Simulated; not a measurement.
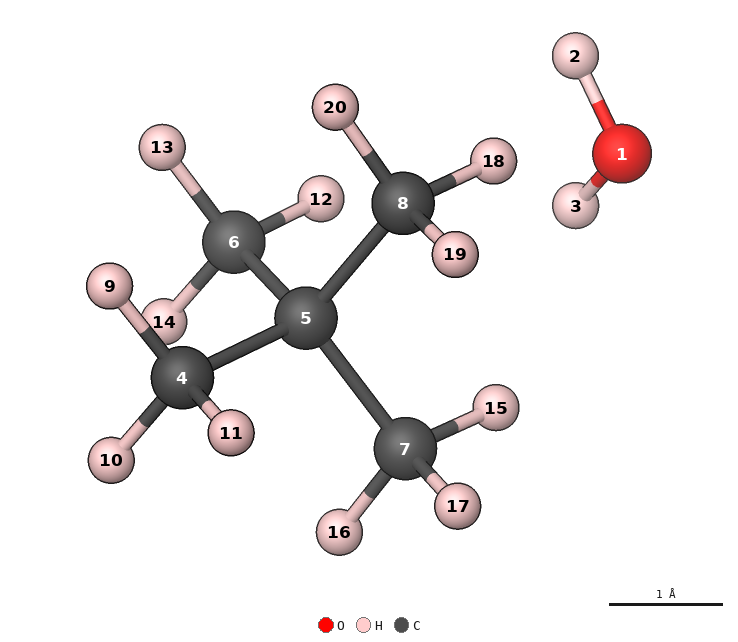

Atoms carry their numbers in the input. Computed geometry: PBE0-D4/def2-TZVP optimisation. No frequency run is at hand to confirm it as a minimum.

Question: Describe the coordination of atom 6.

Answer: C6 has 4 neighbours (C5 at 1.53, H12 at 1.09, H13 at 1.09, H14 at 1.09 Å); the arrangement is tetrahedral.

Question: What is the geometry at C5?

Answer: C5 has 4 neighbours (C4 at 1.53, C6 at 1.53, C7 at 1.53, C8 at 1.53 Å); the arrangement is tetrahedral.

Question: What is the geometry at O1?

Answer: O1 has 2 neighbours (H2 at 0.96, H3 at 0.96 Å); the arrangement is bent.

Question: How are the neighbours of atom 4 arranged?

Answer: C4 has 4 neighbours (C5 at 1.53, H9 at 1.09, H10 at 1.09, H11 at 1.09 Å); the arrangement is tetrahedral.

Timing: the PBE0-D4/def2-TZVP relaxation behind this (20 atoms in its input) needed 32 s (wall time) on one NVIDIA H100 GPU, with 2 threads (processor not recorded). The GPU was shared, so the time is rough. The program was a development build.
